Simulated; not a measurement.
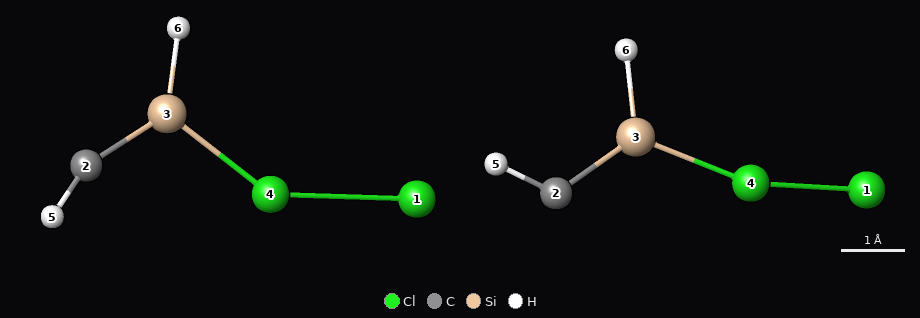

Two geometries of CH₂Cl₂Si, drawn at one scale. One is the start of a relaxation, the other its converged end. The picture is a ball-and-stick view, seen at a tilt.

Level of theory: RKS PBE-D4/def2-SVP. Set-up: force threshold 0.03 eV/Å; at most 250 steps.

Q: Which of the two is the end point?

A: The left one is the relaxed one. After 10 geometry steps the energy has fallen by 56.6 kcal/mol. The largest force component goes from 5.1 to 0.028 eV/Å. The atom that moves furthest after the best rigid fit is H5 (0.92 Å). By element the largest moves are H 0.92 Å, C 0.48 Å, Si 0.40 Å, Cl 0.37 Å. Near-neighbour distances that change, for instance: Cl1–Cl4 2.040 → 2.472 Å, Si3–Cl4 2.019 → 2.125 Å, C2–Si3 1.702 → 1.667 Å, Si3–H6 1.470 → 1.481 Å. Bond angles that change, for instance: Si3–C2–H5 119.2° → 158.0°, Cl1–Cl4–Si3 156.8° → 143.1°, C2–Si3–Cl4 123.6° → 110.4°. Among other motions, groups turn about Si3–Cl4 by about 25°.

Run time: the run behind this (6 atoms in its input) took 19 s of wall time on 2 threads of Intel Xeon Platinum 8259CL. Command: `dft run in.yaml --threads 2 --pin off --events-out ev --progress --plain --max-ram 4352MiB`. The host was shared, and the program was a development build.
